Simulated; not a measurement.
Run report: NiSi16H6, molecular dynamics (part 1 of 3)

- system: NiSi16H6 (slab, 23 atoms in the cell)
- method: DFT LDA, scalar-relativistic, plane waves, PAW, PAW set soft_1, spin-polarised

The input holds or restrains some coordinates. It belongs to a series of runs on one base structure; here: dynamics from the last frame of the run before. Figures and captions count atoms from 1; the log counts them from 0 in places.

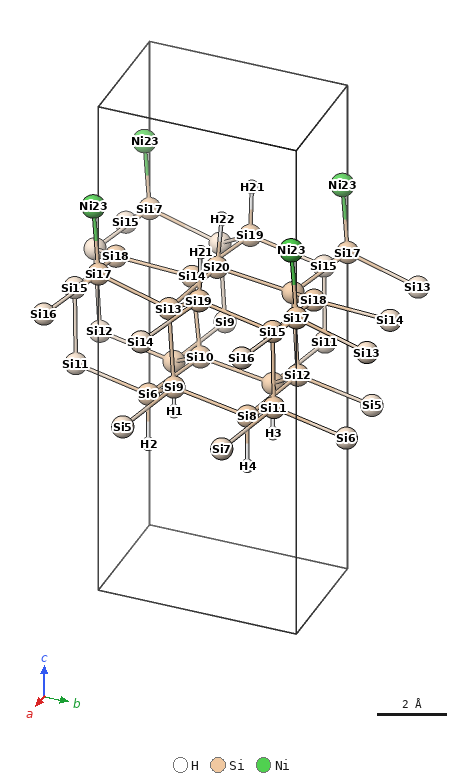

**Figure 1.** The starting structure (ball-and-stick view of the cell of the calculation, with the vacuum cut short, seen slightly off an axis; neighbours outside the cell are drawn fainter; atoms are numbered from 1 in the order of the input). An atom can appear more than once, as a periodic image.

Input:
```yaml
crystal:
  lattice:
    - [7.67918, 0.0, 0.0]
    - [3.83959, 6.650365, 0.0]
    - [0.0, 0.0, 18.868765]
  atoms:
    - { symbol: H, position: [0.1666667, 0.1666667, 0.0529976] }
    - { symbol: H, position: [0.6666667, 0.1666667, 0.0529976] }
    - { symbol: H, position: [0.1666667, 0.6666667, 0.0529976] }
    - { symbol: H, position: [0.6666667, 0.6666667, 0.0529976] }
    - { symbol: Si, position: [0.1666667, 0.1666667, 0.1324941] }
    - { symbol: Si, position: [0.6666667, 0.1666667, 0.1324941] }
    - { symbol: Si, position: [0.1666667, 0.6666667, 0.1324941] }
    - { symbol: Si, position: [0.6666667, 0.6666667, 0.1324941] }
    - { symbol: Si, position: [-0.18077753, 0.33482652, 0.17156593] }
    - { symbol: Si, position: [0.34110638, 0.34532204, 0.17053164] }
    - { symbol: Si, position: [-0.17477017, 0.84140395, 0.17507591] }
    - { symbol: Si, position: [0.34531329, 0.83891779, 0.17641871] }
    - { symbol: Si, position: [-0.16455366, 0.31418742, 0.29731744] }
    - { symbol: Si, position: [0.32529314, 0.29971286, 0.29444574] }
    - { symbol: Si, position: [-0.17940042, 0.834427, 0.29564471] }
    - { symbol: Si, position: [0.30690048, 0.80439601, 0.30205677] }
    - { symbol: Si, position: [-0.00177504, 0.0005969, 0.34768681] }
    - { symbol: Si, position: [0.48942419, -0.04280773, 0.3198071] }
    - { symbol: Si, position: [-0.02019447, 0.50389939, 0.33826125] }
    - { symbol: Si, position: [0.50012016, 0.47038782, 0.33922344] }
    - { symbol: H, position: [-0.01195635, 0.51356642, 0.41753716] }
    - { symbol: H, position: [0.49073348, 0.49189758, 0.41766536] }
    - { symbol: Ni, position: [0.00646903, -0.02354938, 0.45478869], spin: 1.0 }
magnetization:
  spin_polarized: true
basis:
  ecutwfc: 420.0
kpoints:
  mp_grid: { grid: [2, 2, 1] }
hamiltonian:
  xc: lda
  pseudopotentials: { kind: paw, paw: { folder: soft_1 } }
scf:
  occupations: { method: fermi_dirac, width: 0.05 }
  lower_state_search: "off"
md:
  timestep: 0.5
  n_steps: 190
  ensemble: nvt_langevin
  temperature: 750.0
  initial_velocities: maxwell_boltzmann
  seed: 510613
  friction: 0.01
  constraints: [{ sites: [0, 1, 2, 3, 4, 5, 6, 7] }]
```

Launch command:
```bash
dft run input.yaml --threads 2 --pin off --max-ram 5120MiB --backend cpu --events-out ev --progress --plain --runs-dir out
```

What the program printed:
```
Warning: md: disabling space-group detection — thermal motion breaks the input geometry's symmetry, so no spatial operation reduces the k-mesh or symmetrises the density; time reversal is kept, so that k and −k are solved as one point where they differ and the mesh holds both, and exact exchange and, on two spinor components, a DFT+U term hold to it where the run has them: on two components no moment then forms, and a state that bears one, which a typed moment (crystal.atoms[].spin; refused beside efield: under a hybrid functional) reaches, can lie lower, under hf by electronvolts; crystal.symmetry.detect: false (a key that needs symmetry detection or time reversal refuses this as the deck is read) with time_reversal: false beside it drops time reversal too
Warning: [file] the record states the generating functional pbe (its physics header spells it `PBE`), which answers neither for hamiltonian.xc's functional nor for the lda family's — results may be inconsistent (PPs are generated against a specific XC)
Warning: [file] the record states the generating functional pbe (its physics header spells it `PBE`), which answers neither for hamiltonian.xc's functional nor for the lda family's — results may be inconsistent (PPs are generated against a specific XC)
Warning: [file] the record states the generating functional pbe (its physics header spells it `PBE`), which answers neither for hamiltonian.xc's functional nor for the lda family's — results may be inconsistent (PPs are generated against a specific XC)
Engine: dft, x86_64-unknown-linux-gnu
Pseudopotentials: kind: paw
Pseudopotential: H, paw, valence charge 1, recommended cutoff 420 eV (normal), [file]
Pseudopotential: Si, paw, valence charge 4, recommended cutoff 420 eV (normal), [file]
Pseudopotential: Ni, paw, valence charge 18, recommended cutoff 420 eV (normal), [file]
Functional definition: SPW92
  exchange = slater_x
  correlation = pw_c
Crystal: 23 atoms, lattice volume = 963.616 Å³
Basis set: ecut = 420 eV, 18813 PW (Γ)
Bands: 68, of which v1, the nominal top of the filled ones, is band 44 counted from 1 (43 counted from 0)
Symmetry: 1 space group operations
k-points: 4
Non-local potential: H, projectors of the file, l = 0: 2, l = 1: 1
Non-local potential: Si, projectors of the file, l = 0: 2, l = 1: 2, l = 2: 1
Non-local potential: Ni, projectors of the file, l = 0: 3, l = 1: 2, l = 2: 3, l = 3: 1
PAW form: soft (Blöchl's): semilocal exchange-correlation on the pseudo side does not see the compensation charge
PAW frozen core: Si, regenerated for the run's functional, and the local potential with it (the file was generated under x = pbe(κ = 0.804, μ = 0.2195149727645171), c = pbe(β = 0.06672455060314922))
PAW frozen core: Ni, regenerated for the run's functional, and the local potential with it (the file was generated under x = pbe(κ = 0.804, μ = 0.2195149727645171), c = pbe(β = 0.06672455060314922))
PAW one-centre angular grid: H, 110 points (default); XC on 64 Gauss nodes
PAW one-centre angular grid: Si, 110 points (default); XC on 64 Gauss nodes
PAW one-centre angular grid: Ni, 590 points (default); XC on 64 Gauss nodes
Initial density: superposition of atomic densities (neutral atoms: chi_scale 0, normalization atom)
Starting moments: Σ|m| = 1 μB on 1 of 23 sites
Initial wavefunctions: pseudopotential atomic-orbital guess
Functional: x = slater, c = lda
SCF iter   1: F=—  HF=-15605.286211 eV  |F-HF|=—  |Δ(HF+E_count)|=         —  Δρ=4.20e-2 (↑2.08e-2 ↓4.20e-2)  dr2=3.41e1  dr2_m=1.69e0  M=0.000 μB ∫|m|=0.147 μB  β_m=0.30  ethr=3.10e-3  ⟨swp⟩=11.5  Hψ=3787  notcnv=0  defer=22
preconditioner: auto → Resta (q_TF=auto, 1.831 Å⁻¹)  ε∞=2.7  [insulator: Δε(μ)=0.649 eV  Ē_g=8.273 eV  σ=0.050 eV  W_gap=1.00  n_scr=94 (ndim 8)  ℏωp=10.7 eV  f_vac=0.487  D(μ)=0.03/eV (n_scr^D=0)  ε∞_Penn≈2.7  vacuum switching on, ρ_ref=5.0e-3 e/Å³]
spin=Collinear: Resta preconditioning applied to the charge; magnetization (m = ρ↑ − ρ↓) channel mixes plain (no charge-response kernel on spin).
SCF iter   2: F=—  HF=-15610.020415 eV  |F-HF|=—  |Δ(HF+E_count)|=    4.73e0  Δρ=1.15e-1 (↑1.07e-1 ↓1.15e-1)  dr2=6.45e2  dr2_m=2.78e-1  M=1.410 μB ∫|m|=1.521 μB  β_m=1.00  ethr=3.10e-3  ⟨swp⟩=4.6  Hψ=1255  notcnv=0  defer=115
preconditioner: auto → LDOS  [metal: Δε(μ)=0.046 eV  Ē_g=7.943 eV  σ=0.050 eV  W_gap=0.22  n_scr=94 (ndim 8)  ℏωp=10.7 eV  f_vac=0.494  D(μ)=14.06/eV (n_scr^D=50)]
spin=Collinear: LDOS preconditioning applied to the charge; magnetization (m = ρ↑ − ρ↓) channel mixes plain (no charge-response kernel on spin).
SCF iter   3: F=—  HF=-15600.577282 eV  |F-HF|=—  |Δ(HF+E_count)|=    9.44e0  Δρ=3.27e-2 (↑1.26e-2 ↓3.27e-2)  dr2=1.72e1  dr2_m=1.87e0  M=0.001 μB ∫|m|=0.132 μB  β_m=0.30  ethr=3.10e-3  ⟨swp⟩=4.2  Hψ=1364  notcnv=0  defer=74
SCF iter   4: F=—  HF=-15597.268993 eV  |F-HF|=—  |Δ(HF+E_count)|=    3.31e0  Δρ=9.95e-3 (↑7.58e-3 ↓9.95e-3)  dr2=1.29e0  dr2_m=5.15e-1  M=0.132 μB ∫|m|=0.329 μB  β_m=0.30  ethr=3.10e-3  ⟨swp⟩=4.4  Hψ=1350  notcnv=0  defer=110
SCF iter   5: F=—  HF=-15597.231600 eV  |F-HF|=—  |Δ(HF+E_count)|=   3.74e-2  Δρ=8.60e-3 (↑2.75e-3 ↓8.60e-3)  dr2=7.47e-1  dr2_m=1.96e-1  M=0.256 μB ∫|m|=0.368 μB  β_m=0.30  ethr=1.46e-3  ⟨swp⟩=2.8  Hψ=1005  notcnv=0  defer=110
SCF iter   6: F=—  HF=-15597.322431 eV  |F-HF|=—  |Δ(HF+E_count)|=   9.08e-2  Δρ=3.01e-2 (↑3.64e-3 ↓3.01e-2)  dr2=1.16e1  dr2_m=1.93e0  M=1.401 μB ∫|m|=1.449 μB  β_m=1.00  ethr=8.49e-4  ⟨swp⟩=2.2  Hψ=559  notcnv=0  defer=110
SCF iter   7: F=—  HF=-15597.271350 eV  |F-HF|=—  |Δ(HF+E_count)|=   5.11e-2  Δρ=2.99e-2 (↑9.13e-3 ↓2.99e-2)  dr2=4.60e0  dr2_m=3.32e0  M=0.017 μB ∫|m|=0.226 μB  β_m=0.30  ethr=8.49e-4  ⟨swp⟩=3.4  Hψ=1133  notcnv=0  defer=104
SCF iter   8: F=—  HF=-15597.219563 eV  |F-HF|=—  |Δ(HF+E_count)|=   5.18e-2  Δρ=2.09e-2 (↑6.01e-3 ↓2.09e-2)  dr2=2.67e0  dr2_m=1.58e0  M=0.032 μB ∫|m|=0.220 μB  β_m=0.30  ethr=8.49e-4  ⟨swp⟩=2.0  Hψ=706  notcnv=0  defer=104
SCF iter   9: F=—  HF=-15597.155526 eV  |F-HF|=—  |Δ(HF+E_count)|=   6.40e-2  Δρ=4.15e-3 (↑4.15e-3 ↓3.65e-3)  dr2=5.74e-3  dr2_m=1.33e-1  M=0.439 μB ∫|m|=0.538 μB  β_m=0.30  ethr=8.49e-4  ⟨swp⟩=2.2  Hψ=555  notcnv=0  defer=104
SCF iter  10: F=—  HF=-15597.194246 eV  |F-HF|=—  |Δ(HF+E_count)|=   3.87e-2  Δρ=6.62e-3 (↑2.64e-3 ↓6.62e-3)  dr2=1.90e-1  dr2_m=1.88e-1  M=0.297 μB ∫|m|=0.409 μB  β_m=0.30  ethr=6.52e-6  ⟨swp⟩=2.1  Hψ=986  notcnv=0  defer=104
Mixer restart at iter 10: flushing history
spin-set hold released at iteration 10 (site moments contracting): the magnetisation degrees of freedom join the quasi-Newton model from the next iteration; the mixer history was flushed
SCF iter  11: F=—  HF=-15597.207417 eV  |F-HF|=—  |Δ(HF+E_count)|=   1.32e-2  Δρ=4.78e-3 (↑1.48e-3 ↓4.78e-3)  dr2=1.37e-1  dr2_m=8.58e-2  M=0.307 μB ∫|m|=0.409 μB  β_m=0.61  ethr=6.52e-6  ⟨swp⟩=2.0  Hψ=806  notcnv=0  defer=104
SCF iter  12: F=—  HF=-15597.214106 eV  |F-HF|=—  |Δ(HF+E_count)|=   6.69e-3  Δρ=1.11e-3 (↑1.11e-3 ↓5.57e-4)  dr2=4.82e-3  dr2_m=5.56e-3  M=0.370 μB ∫|m|=0.448 μB  β_m=0.81  ethr=6.52e-6  ⟨swp⟩=2.0  Hψ=817  notcnv=0  defer=104
SCF iter  13: F=—  HF=-15597.225997 eV  |F-HF|=—  |Δ(HF+E_count)|=   1.19e-2  Δρ=2.98e-3 (↑2.58e-4 ↓2.98e-3)  dr2=8.72e-2  dr2_m=2.15e-2  M=0.492 μB ∫|m|=0.570 μB  β_m=0.90  ethr=5.48e-6  ⟨swp⟩=2.0  Hψ=662  notcnv=0  defer=104  recentre
SCF iter  14: F=—  HF=-15597.225037 eV  |F-HF|=—  |Δ(HF+E_count)|=   9.60e-4  Δρ=1.37e-3 (↑5.29e-4 ↓1.37e-3)  dr2=1.06e-2  dr2_m=7.71e-3  M=0.444 μB ∫|m|=0.527 μB  β_m=0.95  ethr=5.48e-6  ⟨swp⟩=2.0  Hψ=522  notcnv=0  defer=104
SCF iter  15: F=—  HF=-15597.226708 eV  |F-HF|=—  |Δ(HF+E_count)|=   1.67e-3  Δρ=1.76e-3 (↑3.79e-4 ↓1.76e-3)  dr2=3.94e-2  dr2_m=4.81e-3  M=0.470 μB ∫|m|=0.558 μB  β_m=0.67  ethr=5.48e-6  ⟨swp⟩=2.0  Hψ=793  notcnv=0  defer=104  recentre
SCF iter  16: F=—  HF=-15597.225740 eV  |F-HF|=—  |Δ(HF+E_count)|=   9.68e-4  Δρ=3.70e-4 (↑1.42e-4 ↓3.70e-4)  dr2=8.21e-4  dr2_m=5.21e-4  M=0.435 μB ∫|m|=0.524 μB  β_m=0.69  ethr=5.48e-6  ⟨swp⟩=2.0  Hψ=788  notcnv=0  defer=104
SCF iter  17: F=—  HF=-15597.225812 eV  |F-HF|=—  |Δ(HF+E_count)|=   7.26e-5  Δρ=9.35e-5 (↑1.42e-5 ↓9.35e-5)  dr2=6.19e-5  dr2_m=1.80e-5  M=0.429 μB ∫|m|=0.520 μB  β_m=0.84  ethr=9.33e-7  ⟨swp⟩=1.9  Hψ=450  notcnv=0  defer=104
SCF iter  18: F=—  HF=-15597.225801 eV  |F-HF|=—  |Δ(HF+E_count)|=   1.18e-5  Δρ=2.65e-4 (↑4.49e-5 ↓2.65e-4)  dr2=9.07e-4  dr2_m=1.12e-4  M=0.425 μB ∫|m|=0.516 μB  β_m=0.84  ethr=7.04e-8  ⟨swp⟩=2.0  Hψ=848  notcnv=0  defer=104
SCF iter  19: F=—  HF=-15597.225788 eV  |F-HF|=—  |Δ(HF+E_count)|=   1.26e-5  Δρ=4.65e-5 (↑1.00e-5 ↓4.65e-5)  dr2=2.89e-5  dr2_m=3.90e-6  M=0.435 μB ∫|m|=0.525 μB  β_m=0.72  ethr=7.04e-8  ⟨swp⟩=2.0  Hψ=794  notcnv=0  defer=104
SCF iter  20: F=—  HF=-15597.225790 eV  |F-HF|=—  |Δ(HF+E_count)|=   1.74e-6  Δρ=6.53e-5 (↑6.52e-6 ↓6.53e-5)  dr2=4.80e-5  dr2_m=8.58e-6  M=0.437 μB ∫|m|=0.527 μB  β_m=0.61  ethr=3.28e-8  ⟨swp⟩=2.2  Hψ=594  notcnv=0  defer=104
SCF iter  21: F=—  HF=-15597.225789 eV  |F-HF|=—  |Δ(HF+E_count)|=   4.69e-7  Δρ=2.81e-5 (↑3.93e-6 ↓2.81e-5)  dr2=1.05e-5  dr2_m=1.44e-6  M=0.437 μB ∫|m|=0.527 μB  β_m=0.73  ethr=3.28e-8  ⟨swp⟩=1.5  Hψ=444  notcnv=0  defer=104
SCF iter  22: F=—  HF=-15597.225789 eV  |F-HF|=—  |Δ(HF+E_count)|=   2.74e-9  Δρ=1.25e-5 (↑3.51e-6 ↓1.25e-5)  dr2=2.41e-6  dr2_m=2.11e-7  M=0.437 μB ∫|m|=0.526 μB  β_m=0.60  ethr=1.19e-8  ⟨swp⟩=1.0  Hψ=440  notcnv=0  defer=104
iter 23 did not close the SCF: its close was put off for the exchange–correlation potential of the local minority spin (scf_convergence_deferred on its scf_iter line)
[...]
  greatest PAW one-centre occupation: 1.002 electrons in one spin orbital (limit 2), on the Ni atom at site 22 (counted from 0), in its partial waves of l = 1
md step     0: t =     0.00 fs  T =   750.0 K  F+E_penalty+E_count = -15597.22578939 eV  E_kin = 1.454175 eV  (28 SCF iters)
Initial density: handed on by an earlier stage of this run
Starting moments: Σ|m| = 1 μB on 1 of 23 sites; this step starts from the density that it was given
Initial wavefunctions: those handed on with the density
preconditioner: auto → LDOS  [metal: Δε(μ)=0.046 eV  Ē_g=7.544 eV  σ=0.050 eV  W_gap=0.22  n_scr=94 (ndim 8)  ℏωp=10.7 eV  f_vac=0.519  D(μ)=10.08/eV (n_scr^D=50)]
spin=Collinear: LDOS preconditioning applied to the charge; magnetization (m = ρ↑ − ρ↓) channel mixes plain (no charge-response kernel on spin).
md step     1: t =     0.50 fs  T =   771.7 K  F+E_penalty+E_count = -15597.21974034 eV  E_kin = 1.496337 eV  (14 SCF iters)
[... from here on the SCF iterations and repeated set-up lines of each step are left out, up to the last step ...]
md step     2: t =     1.00 fs  T =   791.3 K  F+E_penalty+E_count = -15597.21258609 eV  E_kin = 1.534164 eV  (14 SCF iters)
md step     3: t =     1.50 fs  T =   786.7 K  F+E_penalty+E_count = -15597.20431918 eV  E_kin = 1.525373 eV  (14 SCF iters)
md step     4: t =     2.00 fs  T =   784.3 K  F+E_penalty+E_count = -15597.19423954 eV  E_kin = 1.520724 eV  (15 SCF iters)
md step     5: t =     2.50 fs  T =   779.7 K  F+E_penalty+E_count = -15597.18304695 eV  E_kin = 1.511751 eV  (14 SCF iters)
md step     6: t =     3.00 fs  T =   798.5 K  F+E_penalty+E_count = -15597.17040892 eV  E_kin = 1.548126 eV  (13 SCF iters)
md step     7: t =     3.50 fs  T =   787.7 K  F+E_penalty+E_count = -15597.15679586 eV  E_kin = 1.527320 eV  (13 SCF iters)
md step     8: t =     4.00 fs  T =   775.7 K  F+E_penalty+E_count = -15597.14228575 eV  E_kin = 1.504041 eV  (12 SCF iters)
md step     9: t =     4.50 fs  T =   743.1 K  F+E_penalty+E_count = -15597.12610689 eV  E_kin = 1.440745 eV  (12 SCF iters)
md step    10: t =     5.00 fs  T =   708.7 K  F+E_penalty+E_count = -15597.10735743 eV  E_kin = 1.374056 eV  (13 SCF iters)
md step    11: t =     5.50 fs  T =   693.9 K  F+E_penalty+E_count = -15597.08474582 eV  E_kin = 1.345493 eV  (12 SCF iters)
md step    12: t =     6.00 fs  T =   686.6 K  F+E_penalty+E_count = -15597.06050238 eV  E_kin = 1.331262 eV  (12 SCF iters)
md step    13: t =     6.50 fs  T =   650.6 K  F+E_penalty+E_count = -15597.03736293 eV  E_kin = 1.261497 eV  (12 SCF iters)
md step    14: t =     7.00 fs  T =   634.5 K  F+E_penalty+E_count = -15597.01556235 eV  E_kin = 1.230268 eV  (12 SCF iters)
md step    15: t =     7.50 fs  T =   642.3 K  F+E_penalty+E_count = -15596.99452429 eV  E_kin = 1.245430 eV  (12 SCF iters)
```

Run time: a run of the LDA dynamics calculation behind this (23 atoms in its input) took 22 min on 2 threads of AMD EPYC 9R45 (Zen 5), with a peak memory of 1.4 GiB. The host was shared with other jobs. The program was a development build.
